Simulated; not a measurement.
**Simulated STM of HfGe2N4, 3 layers, AA'**

What would an STM show on HfGe2N4, 3 layers, AA' at several biases?

Method: plane-wave DFT, PBE-D3(BJ), built-in PAW, in the first sound run; inputs show where later runs differ.

### 1. The starting structure

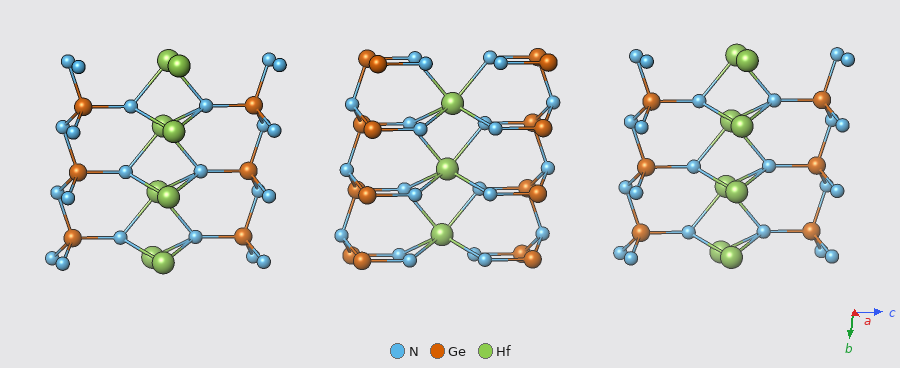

The starting structure, seen from the side, with the c axis across the page (nitrogen blue, germanium orange, hafnium green). 1×3×1 cells are drawn. Bonds to atoms that aren't drawn are left out. Some periodic images of atoms are drawn too.

The cell holds 21 atoms: 12 N, 6 Ge and 3 Hf. Cell: a = 3.020 Å, b = 3.020 Å, c = 90.241 Å, α = 90.0°, β = 90.0°, γ = 120.0°. Vacuum lies along c.

As a file:

```cif
data_structure
_symmetry_space_group_name_H-M 'P 1'
_symmetry_Int_Tables_number 1
_cell_length_a 3.0200
_cell_length_b 3.0200
_cell_length_c 90.2409
_cell_angle_alpha 90.000
_cell_angle_beta 90.000
_cell_angle_gamma 120.000
_cell_volume 712.77
loop_
_atom_site_label
_atom_site_type_symbol
_atom_site_fract_x
_atom_site_fract_y
_atom_site_fract_z
_atom_site_occupancy
N1 N 0.00000 0.00000 0.33577 1
Ge2 Ge 0.33333 0.66667 0.34228 1
N3 N 0.33333 0.66667 0.36267 1
Hf4 Hf 0.00000 0.00000 0.37869 1
N5 N 0.33333 0.66667 0.39471 1
Ge6 Ge 0.33333 0.66667 0.41510 1
N7 N 0.00000 0.00000 0.42162 1
N8 N 0.33333 0.66667 0.45708 1
Ge9 Ge 0.00000 0.00000 0.46359 1
N10 N 0.00000 0.00000 0.48398 1
Hf11 Hf 0.33333 0.66667 0.50000 1
N12 N 0.00000 0.00000 0.51602 1
Ge13 Ge 0.00000 0.00000 0.53641 1
N14 N 0.33333 0.66667 0.54292 1
N15 N 0.00000 0.00000 0.57838 1
Ge16 Ge 0.33333 0.66667 0.58490 1
N17 N 0.33333 0.66667 0.60529 1
Hf18 Hf 0.00000 0.00000 0.62131 1
N19 N 0.33333 0.66667 0.63733 1
Ge20 Ge 0.33333 0.66667 0.65772 1
N21 N 0.00000 0.00000 0.66423 1
```

### 2. Relaxing the slab

The starting cell is a guess, so the in-plane lattice and the atoms are relaxed first, with the slab cut off from its images along the normal.

File input.yaml:

```yaml
crystal:
  lattice:
    - [3.02, 0.0, 0.0]
    - [-1.51, 2.6153967194, 0.0]
    - [0.0, 0.0, 90.2408743473]
  atoms:
    - { symbol: "N", position: [0.0, 0.0, 0.3357680233] }
    - { symbol: Ge, position: [0.3333333333, 0.6666666667, 0.3422813038] }
    - { symbol: "N", position: [0.3333333333, 0.6666666667, 0.3626711771] }
    - { symbol: Hf, position: [0.0, 0.0, 0.3786917991] }
    - { symbol: "N", position: [0.3333333333, 0.6666666667, 0.394712421] }
    - { symbol: Ge, position: [0.3333333333, 0.6666666667, 0.4151022944] }
    - { symbol: "N", position: [0.0, 0.0, 0.4216155749] }
    - { symbol: "N", position: [0.3333333333, 0.6666666667, 0.4570762242] }
    - { symbol: Ge, position: [0.0, 0.0, 0.4635895047] }
    - { symbol: "N", position: [0.0, 0.0, 0.4839793781] }
    - { symbol: Hf, position: [0.3333333333, 0.6666666667, 0.5] }
    - { symbol: "N", position: [0.0, 0.0, 0.5160206219] }
    - { symbol: Ge, position: [0.0, 0.0, 0.5364104953] }
    - { symbol: "N", position: [0.3333333333, 0.6666666667, 0.5429237758] }
    - { symbol: "N", position: [0.0, 0.0, 0.5783844251] }
    - { symbol: Ge, position: [0.3333333333, 0.6666666667, 0.5848977056] }
    - { symbol: "N", position: [0.3333333333, 0.6666666667, 0.605287579] }
    - { symbol: Hf, position: [0.0, 0.0, 0.6213082009] }
    - { symbol: "N", position: [0.3333333333, 0.6666666667, 0.6373288229] }
    - { symbol: Ge, position: [0.3333333333, 0.6666666667, 0.6577186962] }
    - { symbol: "N", position: [0.0, 0.0, 0.6642319767] }
  periodic: [true, true, false]
kpoints:
  mp_grid: { grid: [11, 11, 1] }
hamiltonian:
  xc: pbe
  dispersion: d3bj
scf:
  occupations: { method: fermi_dirac, width: 0.05 }
  convergence: { dr2_threshold: 1.0e-09 }
relax:
  f_tol: 0.015
  max_steps: 90
  cell: {}
output:
  write_potential: true
  write_density: true
  volumetric_format: npy
```

On the command line:

```sh
$ dft run input.yaml --threads 4 --pin off --max-ram 12288MiB --backend cpu --events-out ev --progress --plain --runs-dir out
```

Numbers of over 12 decimals in the logs are rounded to 6 here.

Log:

```text
Warning: relax.cell: scf.convergence.dr2_threshold = 1e-9 eV is looser than the 1.33638885369e-10 eV advised for a relaxation that steers and ends on the stress (1e-10 eV for each atom of the cell: 21, times the square of relax.cell.stress_2d_tol = 0.05 N/m over 39.6 Å (the atoms' height at the walk's start and 5 Å past either face), 1.261e-2 GPa, over a crystal's default 0.05). What an SCF threshold leaves in a stress goes as its square root, and in the free energy as the threshold itself, and one threshold admits the most on a small cell: [figures from the program's tests cut] Set scf.convergence.dr2_threshold to 1.33638885369e-10 eV or tighter. [rest of the remark cut]
Engine: dft, aarch64-unknown-linux-gnu
Pseudopotentials: kind: paw
Pseudopotential: N, paw, valence charge 5, recommended cutoff 420 eV (normal), N.paw
Pseudopotential: Ge, paw, valence charge 14, recommended cutoff 420 eV (normal), Ge.paw
Pseudopotential: Hf, paw, valence charge 26, recommended cutoff 420 eV (normal), Hf.paw
Functional definition: PBE
  parameter kappa = 0.804
  parameter beta = 0.066725
  exchange = pbe_x(kappa = kappa, mu = beta*pi^2/3)
  correlation = pbe_c(beta = beta)
Crystal: 21 atoms, lattice volume = 712.767 Å³
Basis set: ecut = 420 eV, 13669 PW (Γ), exchange–correlation on 48×48×1250 points (8 copies of the dense FFT grid, shifted against one another)
Bands: 134, of which v1, the nominal top of the filled ones, is band 111 counted from 1 (110 counted from 0)
Symmetry: 12 space group operations
Space group: P-6m2 (ITA 187), of the structure as read, at distance tolerance 8.9e-5 Å
k-points: 16 of 121 (time reversal used)
Non-local potential: N, projectors of the file, l = 0: 2, l = 1: 2, l = 2: 1
Non-local potential: Ge, projectors of the file, l = 0: 2, l = 1: 2, l = 2: 3, l = 3: 1
Non-local potential: Hf, projectors of the file, l = 0: 3, l = 1: 2, l = 2: 2, l = 3: 3
PAW form: soft (Blöchl's): semilocal exchange-correlation on the pseudo side does not see the compensation charge
PAW one-centre angular grid: N, 110 points (default); XC on 64 Gauss nodes
PAW one-centre angular grid: Ge, 590 points (default); XC on 64 Gauss nodes
PAW one-centre angular grid: Hf, 590 points (default); XC on 64 Gauss nodes
Initial density: superposition of atomic densities (neutral atoms: chi_scale 0, normalization atom), corrected by the library's trained network
Initial wavefunctions: pseudopotential atomic-orbital guess
Functional: x = pbe(κ = 0.804, μ = 0.219515), c = pbe(β = 0.066725)
SCF iter   1: F=—  HF=-77551.870444 eV  |F-HF|=—  |Δ(HF+E_count)|=         —  Δρ=5.23e-3  dr2=2.49e-1  ethr=1.77e-3  ⟨swp⟩=10.8  Hψ=12446  notcnv=0  defer=187
preconditioner: auto → Resta (q_TF=auto, 2.246 Å⁻¹)  ε∞=2.1  [insulator: Δε(μ)=0.840 eV  Ē_g=19.489 eV  σ=0.050 eV  W_gap=1.00  n_scr=64 (ndim 8)  ℏωp=20.4 eV  f_vac=0.643  D(μ)=0.00/eV (n_scr^D=0)  ε∞_Penn≈2.1  vacuum switching on, ρ_ref=2.8e-2 e/Å³]
SCF iter   2: F=—  HF=-77551.862604 eV  |F-HF|=—  |Δ(HF+E_count)|=   7.84e-3  Δρ=3.69e-3  dr2=2.06e-1  ethr=1.12e-4  ⟨swp⟩=3.6  Hψ=5373  notcnv=0  defer=212
preconditioner: auto → LDOS  [insulator: Δε(μ)=0.575 eV  Ē_g=19.479 eV  σ=0.050 eV  W_gap=0.99  n_scr=64 (ndim 8)  ℏωp=20.4 eV  f_vac=0.643  D(μ)=0.02/eV (n_scr^D=2)  ε∞_Penn≈2.1  β→1.0]
SCF iter   3: F=—  HF=-77551.845030 eV  |F-HF|=—  |Δ(HF+E_count)|=   1.76e-2  Δρ=1.07e-3  dr2=3.84e-2  ethr=9.27e-5  ⟨swp⟩=3.1  Hψ=3582  notcnv=0  defer=212
SCF iter   4: F=—  HF=-77551.845372 eV  |F-HF|=—  |Δ(HF+E_count)|=   3.43e-4  Δρ=8.83e-4  dr2=1.73e-2  ethr=1.73e-5  ⟨swp⟩=3.2  Hψ=3876  notcnv=0  defer=212
SCF iter   5: F=—  HF=-77551.843400 eV  |F-HF|=—  |Δ(HF+E_count)|=   1.97e-3  Δρ=3.28e-4  dr2=1.73e-3  ethr=7.78e-6  ⟨swp⟩=2.4  Hψ=2776  notcnv=0  defer=212
SCF iter   6: F=—  HF=-77551.843450 eV  |F-HF|=—  |Δ(HF+E_count)|=   5.03e-5  Δρ=1.01e-4  dr2=2.31e-4  ethr=7.80e-7  ⟨swp⟩=2.9  Hψ=4246  notcnv=0  defer=212
SCF iter   7: F=—  HF=-77551.843452 eV  |F-HF|=—  |Δ(HF+E_count)|=   1.59e-6  Δρ=7.30e-5  dr2=1.86e-4  ethr=1.04e-7  ⟨swp⟩=3.5  Hψ=4654  notcnv=0  defer=212
SCF iter   8: F=—  HF=-77551.843441 eV  |F-HF|=—  |Δ(HF+E_count)|=   1.09e-5  Δρ=3.58e-5  dr2=7.17e-5  ethr=8.38e-8  ⟨swp⟩=2.9  Hψ=3223  notcnv=0  defer=212
SCF iter   9: F=—  HF=-77551.843329 eV  |F-HF|=—  |Δ(HF+E_count)|=   1.12e-4  Δρ=2.44e-5  dr2=5.78e-5  ethr=3.23e-8  ⟨swp⟩=3.4  Hψ=4322  notcnv=0  defer=212
SCF iter  10: F=—  HF=-77551.843322 eV  |F-HF|=—  |Δ(HF+E_count)|=   6.35e-6  Δρ=1.66e-5  dr2=3.37e-5  ethr=2.60e-8  ⟨swp⟩=2.7  Hψ=2638  notcnv=0  defer=212
SCF iter  11: F=—  HF=-77551.843311 eV  |F-HF|=—  |Δ(HF+E_count)|=   1.11e-5  Δρ=1.13e-5  dr2=5.24e-6  ethr=1.52e-8  ⟨swp⟩=2.9  Hψ=2835  notcnv=0  defer=212
SCF iter  12: F=—  HF=-77551.843181 eV  |F-HF|=—  |Δ(HF+E_count)|=   1.30e-4  Δρ=6.45e-6  dr2=8.32e-7  ethr=2.36e-9  ⟨swp⟩=3.1  Hψ=3472  notcnv=0  defer=212
SCF iter  13: F=—  HF=-77551.843181 eV  |F-HF|=—  |Δ(HF+E_count)|=   1.33e-7  Δρ=3.87e-6  dr2=1.50e-7  ethr=3.75e-10  ⟨swp⟩=3.1  Hψ=4214  notcnv=0  defer=212
SCF iter  14: F=—  HF=-77551.843181 eV  |F-HF|=—  |Δ(HF+E_count)|=   4.66e-8  Δρ=1.61e-6  dr2=1.56e-8  ethr=6.78e-11  ⟨swp⟩=3.1  Hψ=4027  notcnv=0  defer=212
SCF iter  15: F=—  HF=-77551.843181 eV  |F-HF|=—  |Δ(HF+E_count)|=   4.81e-8  Δρ=7.12e-7  dr2=5.31e-9  ethr=7.01e-12  ⟨swp⟩=3.9  Hψ=5118  notcnv=0  defer=212
SCF iter  16: F=-77551.843181 eV  HF=-77551.843181 eV  |F-HF|=6.11e-9  |Δ(HF+E_count)|=   4.80e-9  Δρ=2.80e-7  dr2=5.82e-10  ethr=1.00e-12  ⟨swp⟩=10.2  Hψ=19046  notcnv=0
SCF 1 converged in 16 iterations: F = -77551.843181 eV  dr2 = 5.82e-10
  greatest PAW one-centre occupation: 0.999 electrons in one spin orbital (limit 2), on the Ge atom at site 1 (counted from 0), in its partial waves of l = 2
relax step   1: F+E_penalty+E_count = -77551.84318144 eV  Δ(F+E_penalty+E_count) = +0.000e0 eV  max|allowed force component| = 4.088e0 eV/Å  Δτ_max = 0.0000 Å  P = +51.505 N/m  Ω = 712.767 Å³  fix = [c, alpha, beta]  reactions: c +0.000 N/m  (16 SCF iters, accepted)
Crystal: 21 atoms, lattice volume = 743.653 Å³
Basis set: ecut = 420 eV, 14437 PW (Γ), exchange–correlation on 48×48×1250 points (8 copies of the dense FFT grid, shifted against one another)
Initial density: handed on by an earlier stage of this run
Initial wavefunctions: those handed on with the density
iter 1 solved again at ethr=1.52e-3 eV; its pass at ethr=3.10e-3 eV (dr2=3.37e0 eV) is discarded
SCF iter   1: F=—  HF=-77555.994458 eV  |F-HF|=—  |Δ(HF+E_count)|=         —  Δρ=2.05e-2  dr2=3.38e0  ethr=1.52e-3  ⟨swp⟩=5.9  Hψ=13351  notcnv=0  defer=28
[...]
preconditioner: auto → Resta (q_TF=auto, 2.218 Å⁻¹)  ε∞=2.0  [insulator: Δε(μ)=1.218 eV  Ē_g=19.392 eV  σ=0.050 eV  W_gap=1.00  n_scr=62 (ndim 8)  ℏωp=19.7 eV  f_vac=0.668  D(μ)=0.00/eV (n_scr^D=0)  ε∞_Penn≈2.0  vacuum switching on, ρ_ref=2.7e-2 e/Å³]
SCF iter   2: F=—  HF=-77555.719744 eV  |F-HF|=—  |Δ(HF+E_count)|=   5.14e-3  Δρ=6.81e-5  dr2=8.40e-7  ethr=1.38e-9  ⟨swp⟩=4.1  Hψ=5869  notcnv=0
SCF iter   3: F=—  HF=-77555.723095 eV  |F-HF|=—  |Δ(HF+E_count)|=   3.35e-3  Δρ=1.03e-5  dr2=6.20e-7  ethr=3.78e-10  ⟨swp⟩=4.6  Hψ=5842  notcnv=0
SCF iter   4: F=—  HF=-77555.723272 eV  |F-HF|=—  |Δ(HF+E_count)|=   1.77e-4  Δρ=1.58e-6  dr2=6.40e-8  ethr=2.79e-10  ⟨swp⟩=2.8  Hψ=4005  notcnv=0  defer=2
SCF iter   5: F=—  HF=-77555.723280 eV  |F-HF|=—  |Δ(HF+E_count)|=   7.31e-6  Δρ=3.74e-7  dr2=3.79e-9  ethr=2.88e-11  ⟨swp⟩=3.8  Hψ=4684  notcnv=0  defer=2
iter 6 met the thresholds in force, and the SCF goes on: an eigenvalue changes by 1.58 meV, over its tolerance of 1.16 meV (output.eigenvalues, Limitations)
SCF iter   6: F=-77555.723280 eV  HF=-77555.723280 eV  |F-HF|=1.47e-7  |Δ(HF+E_count)|=   2.56e-7  Δρ=2.20e-7  dr2=5.60e-10  ethr=1.00e-12  ⟨swp⟩=22.3  Hψ=19801  notcnv=0
SCF iter   7: F=-77555.723280 eV  HF=-77555.723280 eV  |F-HF|=4.14e-8  |Δ(HF+E_count)|=   9.32e-8  Δρ=9.10e-8  dr2=1.09e-10  ethr=1.00e-12  ⟨swp⟩=10.0  Hψ=15145  notcnv=0
SCF 14 converged in 7 iterations: F = -77555.723280 eV  dr2 = 1.09e-10
relax step  14: F+E_penalty+E_count = -77555.72328011 eV  Δ(F+E_penalty+E_count) = -1.905e-3 eV  max|allowed force component| = 2.717e-4 eV/Å  Δτ_max = 0.0000 Å  P = +0.007 N/m  Ω = 768.976 Å³  fix = [c, alpha, beta]  reactions: c +0.000 N/m  stress off target by 7.04e-3 N/m on what of the cell is left free  SCF on the basis re-selected at this cell (its energy is not comparable with the rows above)  (7 SCF iters)
basis re-selected at this cell: Δ(F+E_penalty+E_count) = -1.905e-3 eV, ΔP = +0.011 N/m vs the last step (what re-selecting the basis moved, of the pressure what is left beyond the Pulay correction that the steps carried, after the strain that the cell walked since its last selection, with what the two solves' SCF thresholds leave and, on support functions, any second-order correction that the steps lacked; it is no m [...]
WARN: The output density's exchange-correlation potential varies sharply where the density is thin. Do not read a vacuum level from v_tot or v_xc, or from such a field of the output density. On a cell that repeats whose density bears no net charge and no dipole along the vacuum's axis use v_es (v_loc + v_h of the components); under efield.dipole_correction with no amplitude use v_es + v_field, which holds any externa [...]
SCF converged after 7 iterations
an eigenvalue changed by more than its tolerance at an iteration that met the thresholds in force, so the SCF went on 1 time: the last check found none over its tolerance
Free energy (F): -77555.723280 eV
Harris-Foulkes:  -77555.723280 eV  (|F-HF|=4.14e-8)
Internal energy: -77555.723280 eV  (E = F + TS)
E sigma→0 (E₀):  -77555.723280 eV
Entropy (-TS):   -0.000000 eV (-0.000 meV/atom)
Fermi energy:    -5.811433 eV
--- Per-component energies (eV) ---
  E_band       = -4863.535476
  E_kinetic    = 3512.611117
  E_local      = -6762398.949076  (includes V_loc(G=0)·N_el)
  E_nonlocal   = -642.389079
  E_hartree    = 3377326.966265
  E_xc         = -2074.420873
  E_vxc        = -2103.943199  (∫ρ·V_xc dr)
  E_paw        = -34457.056951  (= ΣΔE_a)
  E_vpaw       = 2115.186704  (= ΣTr[D̂ρ^β])
  E_aug_tail   = 0.003056  (compensation charges beyond the density's cutoff)
  E_ewald      = 3341182.689107
  E_disp       = -5.176846  (pairwise vdW)
  E_smearing   = -0.000000  (= −TS)
  E_closure    = -0.000000  (closes the sum)
  Σ components = -77555.723280   (vs F -77555.723280, Δ=0.00e0)
--- Forces (eV/Å), atoms counted from 1 ---
  atom   1  N     -0.00000000    -0.00000000     0.00023551
  atom   2  Ge     0.00000000     0.00000000    -0.00003088
  atom   3  N     -0.00000000    -0.00000000     0.00025363
  atom   4  Hf    -0.00000000    -0.00000000    -0.00018266
  atom   5  N     -0.00000000    -0.00000000     0.00027171
  atom   6  Ge     0.00000000     0.00000000    -0.00004897
  atom   7  N     -0.00000000    -0.00000000     0.00017832
  atom   8  N      0.00000000     0.00000000    -0.00005175
  atom   9  Ge    -0.00000000    -0.00000000     0.00012121
  atom  10  N      0.00000000     0.00000000    -0.00003625
  atom  11  Hf     0.00000000     0.00000000     0.00000000
  atom  12  N      0.00000000     0.00000000     0.00003625
  atom  13  Ge    -0.00000000    -0.00000000    -0.00012121
  atom  14  N      0.00000000     0.00000000     0.00005175
  atom  15  N     -0.00000000    -0.00000000    -0.00017832
  atom  16  Ge     0.00000000     0.00000000     0.00004897
  atom  17  N     -0.00000000    -0.00000000    -0.00027171
  atom  18  Hf    -0.00000000    -0.00000000     0.00018266
  atom  19  N     -0.00000000    -0.00000000    -0.00025363
  atom  20  Ge     0.00000000     0.00000000     0.00003088
  atom  21  N     -0.00000000    -0.00000000    -0.00023551
  max |Σ_I F_I| component: 1.15e-15 eV/Å
--- 2D stress c σ (N/m, compression-positive) ---
        0.007037       0.000000       0.000000
        0.000000       0.007037       0.000000
        0.000000       0.000000       0.000000
  P = ½ c Tr σ = 0.0070 N/m
--- Band table (eV; the first three rows and the last of 16) ---
  k-point 0: bands = [... 107 lower, -7.3682, -7.3682, -6.9248, -6.4819, -5.2520, -5.0809, -4.9029, -4.1521, ... 19 higher]
  k-point 1: bands = [... 107 lower, -7.4694, -7.0947, -6.7836, -6.4696, -4.6730, -4.5538, -4.4198, -3.6786, ... 19 higher]
  k-point 2: bands = [... 107 lower, -7.6079, -7.0757, -6.8484, -6.6508, -4.1455, -4.1308, -4.1305, -3.3578, ... 19 higher]
  k-point 15: bands = [... 107 lower, -7.5274, -6.9415, -6.8649, -6.8334, -4.3218, -4.3122, -4.3122, -1.6849, ... 19 higher]
  the weakly bound empty levels are not read free of the cell's end (no_gap_told)
--- Relaxed structure (12 steps of the walk, 11 accepted, 2 SCFs on fresh bases) ---
  F+E_penalty+E_count = -77555.72328011 eV   max|allowed force component| = 2.717e-4 eV/Å   (the final SCF, on the basis selected at the relaxed cell)
  cell:  # Å, volume = 768.9762 Å³
    - [3.136819, 0, 0.0]
    - [-1.568410, 2.716565, 0.0]
    - [0.0, 0.0, 90.2408743473]
  atoms:
    - { symbol: N, position: [1.0573552615323469e-17, -1.6573624137598715e-17, 0.350014] }
    - { symbol: Ge, position: [0.333333, 0.666667, 0.356400] }
    - { symbol: N, position: [0.333333, 0.666667, 0.377119] }
    - { symbol: Hf, position: [1.0573552615323457e-17, -1.6573624137598734e-17, 0.390617] }
    - { symbol: N, position: [0.333333, 0.666667, 0.404106] }
    - { symbol: Ge, position: [0.333333, 0.666667, 0.424804] }
    - { symbol: N, position: [1.057355261532355e-17, -1.6573624137598715e-17, 0.431013] }
    - { symbol: N, position: [0.333333, 0.666667, 0.459607] }
    - { symbol: Ge, position: [1.0573552615324408e-17, -1.657362413759852e-17, 0.465812] }
    - { symbol: N, position: [1.0573552615324517e-17, -1.657362413759845e-17, 0.486511] }
    - { symbol: Hf, position: [0.333333, 0.666667, 0.500000] }
    - { symbol: N, position: [1.0573552615324518e-17, -1.6573624137598465e-17, 0.513489] }
    - { symbol: Ge, position: [1.057355261532442e-17, -1.657362413759852e-17, 0.534188] }
    - { symbol: N, position: [0.333333, 0.666667, 0.540393] }
    - { symbol: N, position: [1.0573552615323579e-17, -1.6573624137598693e-17, 0.568987] }
    - { symbol: Ge, position: [0.333333, 0.666667, 0.575196] }
    - { symbol: N, position: [0.333333, 0.666667, 0.595894] }
    - { symbol: Hf, position: [1.057355261532346e-17, -1.6573624137598734e-17, 0.609383] }
    - { symbol: N, position: [0.333333, 0.666667, 0.622881] }
    - { symbol: Ge, position: [0.333333, 0.666667, 0.643600] }
    - { symbol: N, position: [1.057355261532347e-17, -1.6573624137598718e-17, 0.649986] }
```

The job ended after 24 min (4 threads of Arm Neoverse V1, shared host; peak memory 3 GiB).

(Continued in part 2 of 4.)

[Logs are printed without paths, hosts, clocks, repeated set-up lines and the standing remarks that a program may print on its own settings, such as how far it seeks lower states.]

[Hosts, paths, dates, database ids (printed as entryN), source tags and the programs' standing remarks are cut or masked in the printed files.]
